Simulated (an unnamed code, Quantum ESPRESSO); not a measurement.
# honeycomb GaN, 2 layers, AB stacking in a field-effect set-up, part 2 of 8

Aim: where the induced charge goes and how the bands change when honeycomb GaN, 2 layers, AB stacking is doped by a gate.

Quantum ESPRESSO 7.5; plane-wave DFT, PBE, GBRV ultrasoft pseudopotentials; geometry by the unnamed code with PAW datasets.

So far: Starting point; Relaxation with the unnamed code.

## Step 3: Ground state: neutral sheet, no gate

The neutral sheet is the reference for densities and bands.

Level of this step: plane-wave DFT, PBE, GBRV ultrasoft pseudopotentials (Quantum ESPRESSO 7.5).

File g0.in:

```
&control
  prefix = 'g0'
  outdir = './out'
  pseudo_dir = './pseudo'
  calculation = 'scf'
  tprnfor = .true.
  tefield = .true.
  dipfield = .true.
/
&system
  ibrav = 0
  nat = 4
  ntyp = 2
  ecutwfc = 40
  ecutrho = 200
  occupations = 'smearing'
  smearing = 'fd'
  degauss = 0.004
  edir = 3
  emaxpos = 0.217249
  eopreg = 0.01
  eamp = 0.0
  nbnd = 30
/
&electrons
  conv_thr = 1e-07
  mixing_beta = 0.4
  electron_maxstep = 120
  mixing_mode = 'local-TF'
/
ATOMIC_SPECIES
  N   14.0070  n_pbe_v1.2.uspp.F.UPF
  Ga  69.7230  ga_pbe_v1.4.uspp.F.UPF
CELL_PARAMETERS angstrom
  3.21155190208782 0.00000000000000 0.00000000000000
  -1.60577595104391 2.78128553278028 -0.00000000000000
  0.00000000000000 -0.00000000000000 25.30000000000000
ATOMIC_POSITIONS crystal
  N   0.666666666667 0.333333333333 0.439235650233
  Ga  0.333333333333 0.666666666667 0.439753423041
  N   -0.000000000000 -0.000000000000 0.561232434302
  Ga  0.666666666667 0.333333333333 0.559778492424
K_POINTS automatic
  12 12 1 0 0 0
```

Started as:

```
> OMP_NUM_THREADS=1 mpirun -n 4 pw.x -nk 4 -in g0.in > g0.out
```

What it wrote:

```text
Program PWSCF v.7.5 starts
[citation notice left out]

     Parallel version (MPI & OpenMP), running on       4 processor cores
     Number of MPI processes:                 4
     Threads/MPI process:                     1

     MPI processes distributed on     1 nodes
[...]
Current dimensions of program PWSCF are:
     Max number of different atomic species (ntypx) = 10
     Max number of k-points (npk) =  40000
     Max angular momentum in pseudopotentials (lmaxx) =  4
     Presently no symmetry can be used with electric field

     K-points division:     npool     =       4
     Subspace diagonalization in iterative solution of the eigenvalue problem:
     a serial algorithm will be used

     G-vector sticks info
     --------------------
     sticks:   dense  smooth     PW     G-vecs:    dense   smooth      PW
     Sum         511     409    139                72965    52009   10211

     Using Slab Decomposition

     bravais-lattice index     =            0
     lattice parameter (alat)  =       6.0690  a.u.
     unit-cell volume          =    1525.0274 (a.u.)^3
     number of atoms/cell      =            4
     number of atomic types    =            2
     number of electrons       =        48.00
     number of Kohn-Sham states=           30
     kinetic-energy cutoff     =      40.0000  Ry
     charge density cutoff     =     200.0000  Ry
     scf convergence threshold =      1.0E-07
     mixing beta               =       0.4000
     number of iterations used =            8  local-TF  mixing
     Exchange-correlation=  SLA  PW   PBX  PBC
                           (   1   4   3   4   0   0   0)

     celldm(1)=   6.068954  celldm(2)=   0.000000  celldm(3)=   0.000000
     celldm(4)=   0.000000  celldm(5)=   0.000000  celldm(6)=   0.000000

     crystal axes: (cart. coord. in units of alat)
               a(1) = (   1.000000   0.000000   0.000000 )
               a(2) = (  -0.500000   0.866025  -0.000000 )
               a(3) = (   0.000000  -0.000000   7.877811 )

     reciprocal axes: (cart. coord. in units 2 pi/alat)
               b(1) = (  1.000000  0.577350  0.000000 )
               b(2) = ( -0.000000  1.154701  0.000000 )
               b(3) = ( -0.000000  0.000000  0.126939 )

     PseudoPot. # 1 for N  read from file:
     ./pseudo/n_pbe_v1.2.uspp.F.UPF
     Pseudo is Ultrasoft + core correction, Zval =  5.0
     Generated by new atomic code, or converted to UPF format
     Using radial grid of  729 points,  4 beta functions with:
                l(1) =   0
                l(2) =   0
                l(3) =   1
                l(4) =   1
     Q(r) pseudized with  8 coefficients,  rinner =    0.900   0.900   0.900

     PseudoPot. # 2 for Ga read from file:
     ./pseudo/ga_pbe_v1.4.uspp.F.UPF
     Pseudo is Ultrasoft + core correction, Zval = 19.0
     Generated by new atomic code, or converted to UPF format
     Using radial grid of  871 points,  6 beta functions with:
                l(1) =   0
                l(2) =   0
                l(3) =   1
                l(4) =   1
                l(5) =   2
                l(6) =   2
     Q(r) pseudized with  8 coefficients,  rinner =    1.250   1.250   1.250
                                                       1.250   1.250

     atomic species   valence    mass     pseudopotential
     N                 5.00    14.00700     N ( 1.00)
     Ga               19.00    69.72300     Ga( 1.00)

     No symmetry found

   Cartesian axes

     site n.     atom                  positions (alat units)
         1        N      tau(   1) = (   0.5000000   0.2886751   3.4602156  )
         2        Ga     tau(   2) = (  -0.0000000   0.5773503   3.4642945  )
         3        N      tau(   3) = (   0.0000000  -0.0000000   4.4212832  )
         4        Ga     tau(   4) = (   0.5000000   0.2886751   4.4098294  )

     number of k points=    74  Fermi-Dirac smearing, width (Ry)=  0.0040
                       cart. coord. in units 2pi/alat
        k(    1) = (   0.0000000   0.0000000   0.0000000), wk =   0.0138889
        k(    2) = (   0.0000000   0.0962250   0.0000000), wk =   0.0277778
        k(    3) = (   0.0000000   0.1924501   0.0000000), wk =   0.0277778
        k(    4) = (   0.0000000   0.2886751   0.0000000), wk =   0.0277778
        k(    5) = (   0.0000000   0.3849002   0.0000000), wk =   0.0277778
        k(    6) = (   0.0000000   0.4811252   0.0000000), wk =   0.0277778
        k(    7) = (   0.0000000  -0.5773503   0.0000000), wk =   0.0138889
        k(    8) = (   0.0833333   0.0481125   0.0000000), wk =   0.0277778
        k(    9) = (   0.0833333   0.1443376   0.0000000), wk =   0.0277778
        k(   10) = (   0.0833333   0.2405626   0.0000000), wk =   0.0277778
[...]
k(   74) = (  -0.5000000  -0.8660254   0.0000000), wk =   0.0138889

     Dense  grid:    72965 G-vectors     FFT dimensions: (  27,  27, 216)

     Smooth grid:    52009 G-vectors     FFT dimensions: (  25,  25, 200)

     Initial potential from superposition of free atoms

     starting charge      46.0000, renormalised to      48.0000

     negative rho (up, down):  3.638E-03 0.000E+00

     Adding external electric field

     Computed dipole along edir(3) :
        Dipole               -0.0097 Ry au,         -0.0247 Debye
        Dipole field         -0.0001 Ry au,

        Potential amp.        0.0076 Ry
        Total length         47.3320 bohr

     Starting wfcs are   32 randomized atomic wfcs

     Self-consistent Calculation

     iteration #  1     ecut=    40.00 Ry     beta= 0.40
     Davidson diagonalization with overlap
     ethr =  1.00E-02,  avg # of iterations =  9.1

     negative rho (up, down):  1.109E-02 0.000E+00

     Adding external electric field

     Computed dipole along edir(3) :
        Dipole                0.2274 Ry au,          0.5780 Debye
        Dipole field          0.0019 Ry au,

        Potential amp.       -0.1774 Ry
        Total length         47.3320 bohr

     total energy              =    -870.34006781 Ry
     estimated scf accuracy    <      12.93153137 Ry

     iteration #  2     ecut=    40.00 Ry     beta= 0.40
[...]
negative rho (up, down):  1.626E-02 0.000E+00

[...]
negative rho (up, down):  1.238E-02 0.000E+00

[...]
Dipole                0.1705 Ry au,          0.4335 Debye
[...]
total energy              =    -870.99587709 Ry
     estimated scf accuracy    <       0.00132401 Ry

     iteration # 14     ecut=    40.00 Ry     beta= 0.40
[...]
negative rho (up, down):  1.218E-02 0.000E+00

[...]
Dipole                0.1693 Ry au,          0.4302 Debye
[...]
total energy              =    -870.99588211 Ry
     estimated scf accuracy    <       0.00108642 Ry

[...]
iteration # 18     ecut=    40.00 Ry     beta= 0.40
[...]
negative rho (up, down):  3.755E-03 0.000E+00

[...]
Dipole               -0.0309 Ry au,         -0.0786 Debye
[...]
total energy              =    -870.99485093 Ry
     estimated scf accuracy    <       0.00010356 Ry

     iteration # 19     ecut=    40.00 Ry     beta= 0.40
[...]
negative rho (up, down):  2.057E-03 0.000E+00

[...]
Dipole               -0.0510 Ry au,         -0.1297 Debye
[...]
total energy              =    -870.99480695 Ry
     estimated scf accuracy    <       0.00006169 Ry

     iteration # 20     ecut=    40.00 Ry     beta= 0.40
[...]
negative rho (up, down):  1.250E-03 0.000E+00

[...]
Dipole               -0.0575 Ry au,         -0.1461 Debye
[...]
total energy              =    -870.99478997 Ry
     estimated scf accuracy    <       0.00002358 Ry

     iteration # 21     ecut=    40.00 Ry     beta= 0.40
[...]
negative rho (up, down):  1.109E-03 0.000E+00

[...]
Dipole               -0.0575 Ry au,         -0.1461 Debye
[...]
total energy              =    -870.99478609 Ry
     estimated scf accuracy    <       0.00000656 Ry

     iteration # 22     ecut=    40.00 Ry     beta= 0.40
[...]
negative rho (up, down):  6.447E-04 0.000E+00

[...]
Dipole               -0.0584 Ry au,         -0.1484 Debye
[...]
total energy              =    -870.99478198 Ry
     estimated scf accuracy    <       0.00000247 Ry

     iteration # 23     ecut=    40.00 Ry     beta= 0.40
[...]
negative rho (up, down):  6.067E-04 0.000E+00

[...]
Dipole               -0.0584 Ry au,         -0.1485 Debye
[...]
total energy              =    -870.99478212 Ry
     estimated scf accuracy    <       0.00000055 Ry

     iteration # 24     ecut=    40.00 Ry     beta= 0.40
[...]
negative rho (up, down):  5.943E-04 0.000E+00

[...]
Dipole               -0.0584 Ry au,         -0.1484 Debye
[...]
total energy              =    -870.99478219 Ry
     estimated scf accuracy    <       0.00000023 Ry

     iteration # 25     ecut=    40.00 Ry     beta= 0.40
[...]
negative rho (up, down):  5.960E-04 0.000E+00

[...]
Dipole               -0.0591 Ry au,         -0.1501 Debye
[...]
End of self-consistent calculation

          k = 0.0000 0.0000 0.0000 (  6433 PWs)   bands (ev):

   -95.3792 -95.1781 -95.1781 -94.8302 -94.6405 -94.6405 -17.8407 -17.2909
   -15.9481 -15.9481 -15.6386 -15.6386 -15.4155 -15.4155 -15.0969 -15.0969
   -15.0110 -14.3895  -5.9004  -3.9048  -2.8933  -2.8933  -2.3548  -2.3548
    -0.3986   0.9839   2.4796   2.9577   3.2700   3.7736

          k = 0.0000 0.0962 0.0000 (  6481 PWs)   bands (ev):

   -95.3792 -95.1783 -95.1782 -94.8302 -94.6408 -94.6407 -17.7873 -17.2386
   -15.9467 -15.9286 -15.6474 -15.6398 -15.4136 -15.3961 -15.1069 -15.0981
   -14.9767 -14.3572  -5.7903  -3.8887  -3.4277  -3.0369  -2.9403  -2.4957
     0.1001   1.3665   2.6370   3.1088   3.3947   3.9087

          k = 0.0000 0.1925 0.0000 (  6485 PWs)   bands (ev):

   -95.3792 -95.1786 -95.1783 -94.8302 -94.6410 -94.6408 -17.6464 -17.1001
   -15.9356 -15.8746 -15.6711 -15.6432 -15.4007 -15.3420 -15.1314 -15.1015
   -14.8700 -14.2540  -5.5044  -4.7646  -4.1867  -3.4274  -3.4065  -2.8590
     0.9296   2.0141   3.0377   3.5426   3.7367   4.2860

          k = 0.0000 0.2887 0.0000 (  6489 PWs)   bands (ev):

   -95.3791 -95.1789 -95.1784 -94.8301 -94.6413 -94.6409 -17.4716 -16.9280
   -15.9024 -15.7989 -15.7026 -15.6479 -15.3642 -15.2663 -15.1625 -15.1060
   -14.6712 -14.0629  -6.1521  -5.6901  -4.7342  -3.8689  -3.3148  -3.0870
     1.6786   2.4697   3.3135   4.0555   4.2743   4.6786

          k = 0.0000 0.3849 0.0000 (  6522 PWs)   bands (ev):

   -95.3791 -95.1793 -95.1786 -94.8301 -94.6418 -94.6410 -17.3262 -16.7844
   -15.8499 -15.7331 -15.7208 -15.6526 -15.3077 -15.1922 -15.1885 -15.1101
   -14.3668 -13.7772  -7.4007  -6.8626  -4.2942  -4.1475  -3.7349  -2.6902
     2.1828   2.4486   3.3387   4.1183   4.9034   5.3065

          k = 0.0000 0.4811 0.0000 (  6532 PWs)   bands (ev):

   -95.3791 -95.1796 -95.1786 -94.8301 -94.6421 -94.6411 -17.2422 -16.7014
   -15.8028 -15.7549 -15.6626 -15.6553 -15.2577 -15.2128 -15.1328 -15.1101
   -14.0265 -13.4671  -8.3500  -7.7894  -4.5872  -4.0248  -3.5003  -2.4206
     1.9141   2.5012   3.3809   3.8654   5.5813   6.2720

[...]
the Fermi energy is    -1.1944 ev

!    total energy              =    -870.99478215 Ry
     estimated scf accuracy    <       0.00000010 Ry
     smearing contrib. (-TS)   =      -0.00000000 Ry
     internal energy E=F+TS    =    -870.99478215 Ry

     The total energy is F=E-TS. E is the sum of the following terms:
     one-electron contribution =   -5200.41449181 Ry
     hartree contribution      =    2603.13184521 Ry
     xc contribution           =    -107.95150101 Ry
     ewald contribution        =    1834.23933672 Ry
     electric field correction =       0.00002875 Ry

     convergence has been achieved in  25 iterations

     negative rho (up, down):  5.960E-04 0.000E+00

     Forces acting on atoms (cartesian axes, Ry/au):

     atom    1 type  1   force =    -0.00000016    0.00000057   -0.00083658
     atom    2 type  2   force =    -0.00000083   -0.00000077   -0.00320950
     atom    3 type  1   force =    -0.00000013    0.00000058    0.00207291
     atom    4 type  2   force =     0.00000112   -0.00000037    0.00197316

     Total force =     0.004381     Total SCF correction =     0.003284
     SCF correction compared to forces is large: reduce conv_thr to get better values

[...]
=------------------------------------------------------------------------------=
   JOB DONE.
=------------------------------------------------------------------------------=
[key lines of the parts left out:]
Dipole field         -0.0005 Ry au,
```

Read from the output:

| Quantity | Value |
| --- | --- |
| free energy | -11850.4877 eV |
| Fermi energy | -1.194 eV |
| dipole along the normal | -0.03125 e·Å |
| valence top, on the run's zero | -2.107 eV |
| conduction bottom, on the run's zero | -0.3986 eV |
| gap by band count | 1.708 eV |

The run needed 25 iterations to bring the estimated error under 1e-07 Ry.

## Step 4: Valence density

plot_num = 0 writes the valence density.

File g0.rho.in:

```
&inputpp
  prefix = 'g0'
  outdir = './out'
  filplot = 'g0.rho.dat'
  plot_num = 0
/
```

Started as:

```
> OMP_NUM_THREADS=1 mpirun -n 4 pp.x -in g0.rho.in > g0.rho.out
```

What it wrote:

```text
[banner, memory and clock lines left out]
Program POST-PROC v.7.5 starts

          URL

     ./out/g0.save/

     IMPORTANT: XC functional enforced from input :
     Exchange-correlation= PBE
                           (   1   4   3   4   0   0   0)
     Any further DFT definition will be discarded
     Please, verify this is what you really want

     negative rho (up, down):  5.960E-04 0.000E+00

     Adding external electric field

     Computed dipole along edir(3) :
        Dipole               -0.0591 Ry au,         -0.1501 Debye
        Dipole field         -0.0005 Ry au,

        Potential amp.        0.0461 Ry
        Total length         47.3320 bohr

     Calling punch_plot, plot_num =   0
     Writing data to file  g0.rho.dat
     Message from routine chdens:
     namelist plot not found or invalid, exiting
```

Numbers from this step:

| Item | Value |
| --- | --- |
| electrons by integration | 48.00 e |

Mean over planes. The valence density, planar mean by z:

```tsv
z (Å)	valence density, planar mean (e/Å³)
7.5	7.2e-5
10.0	0.0926
12.5	0.0626
15.0	0.230
17.5	1.6e-4
```

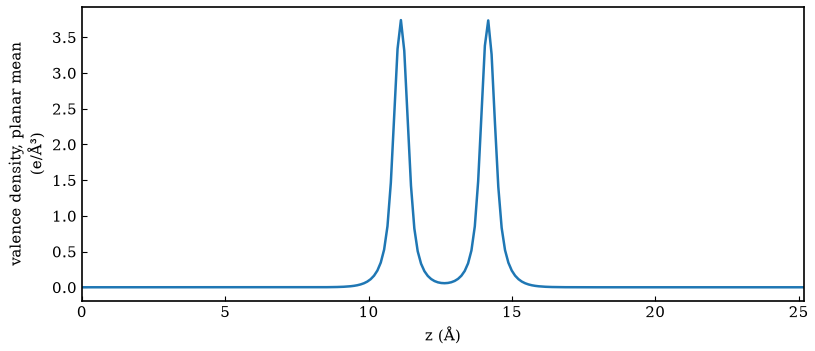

Valence density, planar mean against z.

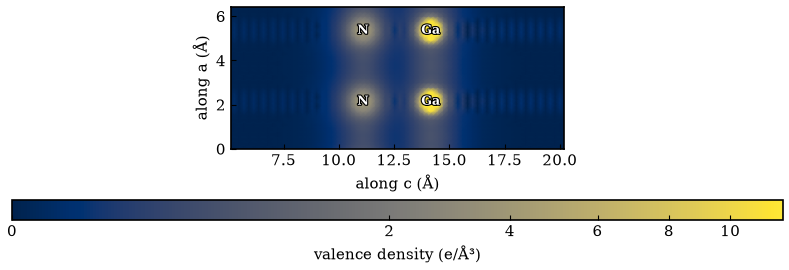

Valence density in the ca plane at fractional y = 0.333, with atoms of N and Ga within 0.2 Å of it. It is the smooth field of the valence electrons, not physical close to the nuclei. The colour scale is stretched toward low values. The far vacuum is left out of the map.

## Step 5: Electrostatic potential

The neutral sheet's potential is written as the reference.

File g0.pot.in:

```
&inputpp
  prefix = 'g0'
  outdir = './out'
  filplot = 'g0.pot.dat'
  plot_num = 11
/
```

Started as:

```
> OMP_NUM_THREADS=1 mpirun -n 4 pp.x -in g0.pot.in > g0.pot.out
```

[end of part 2 of 8]

[Logs are printed without paths, hosts, clocks, repeated set-up lines and the standing remarks that a program may print on its own settings, such as how far it seeks lower states.]

[Hosts, paths, dates, database ids (printed as entryN), source tags and the programs' standing remarks are cut or masked in the printed files.]

[Maps of the electrostatic potential energy from the unnamed code leave out the sawtooth potential of an applied field or a dipole correction, so their vacuum need not be flat; planar profiles and work functions include it.]
